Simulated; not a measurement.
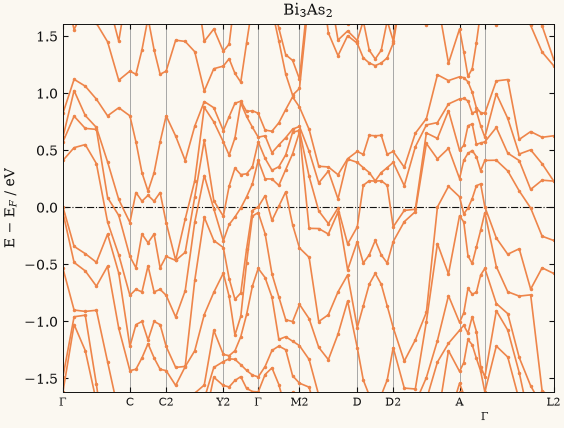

Band structure. Energies are counted from the Fermi level. The path runs straight from each named point to the next. The path has few k points, so lines between them are rough.

System: Bi₃As₂, space group C2/m, 10 atoms in the cell.

Level of theory: DFT with PBE, PAW plane waves, no spin polarisation, 7×7×3 k mesh, 420 eV cutoff, Gaussian smearing of 0.038 eV.

Is there a gap at the Fermi level?

Answer. A metal: bands cross the Fermi level along this path.

The structure was built from a prototype or by substitution, so it need not be a known phase. The atoms aren't at rest in this cell (largest force 1.6 eV/Å), so the relaxed material can differ. The cell is at 5 GPa in this functional. Spin-orbit coupling is left out, which matters for Bi.

The run behind this (10 atoms in its input) took 65 s (wall time) on one thread (processor not recorded). The program was a development build.
